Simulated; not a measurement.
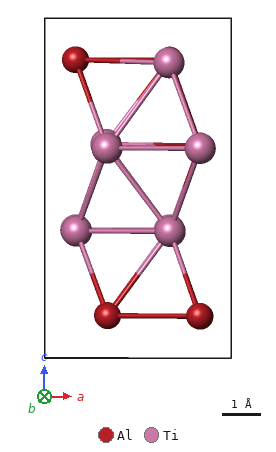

Starting structure of crystalline TiAl (a generated structure, set up in P1) (coarse preliminary run). The picture is a ball-and-stick view of the cell of the calculation, seen along the b axis.

Case: elements placed on the hcp lattice with like neighbours, relaxed further on a centred mesh.

Method: DFT r2SCAN, scalar-relativistic, plane waves, PAW.

The input:
```yaml
crystal:
  lattice:
    - [2.874324273, -4.979302285, 1.8722e-06]
    - [2.9086523844, 4.9991216295, -0.0035917356]
    - [-0.0057437814, -0.0033196327, 9.0970713603]
  atoms:
    - { symbol: Al, position: [0.3384063661, 0.1674871166, 0.1239223397] }
    - { symbol: Al, position: [0.8292883201, 0.1676181266, 0.1239106689] }
    - { symbol: Al, position: [0.3352893276, 0.6696209542, 0.1257505767] }
    - { symbol: Al, position: [0.8341892231, 0.6682191579, 0.1225188057] }
    - { symbol: Al, position: [0.8335477994, 0.6669039715, 0.6247685541] }
    - { symbol: Al, position: [0.1633064127, 0.326790254, 0.8775935126] }
    - { symbol: Al, position: [0.6702408647, 0.8372413189, 0.8774259308] }
    - { symbol: Al, position: [0.167277966, 0.8371545765, 0.877562602] }
    - { symbol: Ti, position: [0.3343070965, 0.1690653842, 0.6173462181] }
    - { symbol: Ti, position: [0.8341995673, 0.1687539103, 0.6169627004] }
    - { symbol: Ti, position: [0.3284339772, 0.656683841, 0.6286729112] }
    - { symbol: Ti, position: [0.6729882202, 0.3465242792, 0.3724421944] }
    - { symbol: Ti, position: [0.6663563638, 0.3326843238, 0.8688463816] }
    - { symbol: Ti, position: [0.1711113278, 0.3412044833, 0.373374221] }
    - { symbol: Ti, position: [0.6686155286, 0.833981545, 0.3768491904] }
    - { symbol: Ti, position: [0.1663971223, 0.8345641246, 0.3769949428] }
  symmetry: { detect: false }
basis:
  ecutwfc: 500
kpoints:
  mp_grid: { grid: [4, 4, 3] }
hamiltonian:
  xc: r2scan
scf:
  occupations: { method: gaussian, width: 0.1 }
  lower_state_search: "off"
output:
  forces: true
  stress: true
  eigenvalues: true
relax:
  adjacent_minimum: "off"
  f_tol: 0.04
  max_steps: 25
  cell: { stress_tol: 0.3 }
```

Launched with:
```bash
dft run input.yaml --threads 4 --pin off --max-ram 9216MiB --backend cpu --events-out ev --progress --plain --runs-dir out
```

### What does the optimiser find from here?

Over 2 accepted moves (3 points after the start) the energy falls by 35.3 meV per cell of the calculation. The largest force component goes from 0.49 to 0.037 eV/Å. The pressure goes from −0.05 to −0.04 GPa. The SCF was repeated once at an unchanged geometry on a basis and grid sized afresh for the cell, which shifted the energy by less than 0.05 meV per cell of the calculation at most. The largest move relative to the cell is that of Ti14, 0.050 Å along −c. By element the largest moves are Ti 0.050 Å, Al 0.011 Å. The drawn cell changes at constant volume: a 5.749 → 5.742 Å (−0.1 %), b 5.784 → 5.805 Å (+0.4 %), c 9.097 → 9.056 Å (−0.4 %), α 90.1° → 90.2°, γ 119.8° → 119.6°. Some distances before and after: Ti9–Ti10 2.875 → 2.829 Å, Al1–Ti14 2.835 → 2.789 Å, Al3–Ti14 2.793 → 2.751 Å, Ti9–Ti10 (another image) 2.874 → 2.913 Å. The space group stays Cm (No. 8). Cost: 2.1 min on 4 threads of Intel(R) Xeon(R) Platinum 8259CL CPU @ 2.50GHz (Skylake/Cascade Lake) (shared host), peak memory 1.6 GiB.

The structure at the end:

```xyz
16
Lattice="2.8708 -4.9727 0.0001 2.9341 5.0092 -0.0121 -0.0191 -0.0112 9.0562" Properties=species:S:1:pos:R:3 pbc="T T T"
Al    1.4549   -0.8423    1.1163
Al    2.8696   -3.2923    1.1165
Al    2.9274    1.6887    1.1366
Al    4.3602   -0.7985    1.1095
Al    4.3379   -0.8113    5.6596
Al    1.4066    0.8117    7.9406
Al    4.3589    0.8509    7.9411
Al    2.9170    3.3479    7.9416
Ti    1.4560   -0.8417    5.5797
Ti    2.8700   -3.2914    5.5791
Ti    2.8300    1.6332    5.7088
Ti    2.9713   -1.5995    3.3617
Ti    2.8744   -1.6562    7.8817
Ti    1.4865    0.8569    3.3277
Ti    4.3600    0.8510    3.4079
Ti    2.9185    3.3492    3.4080
```
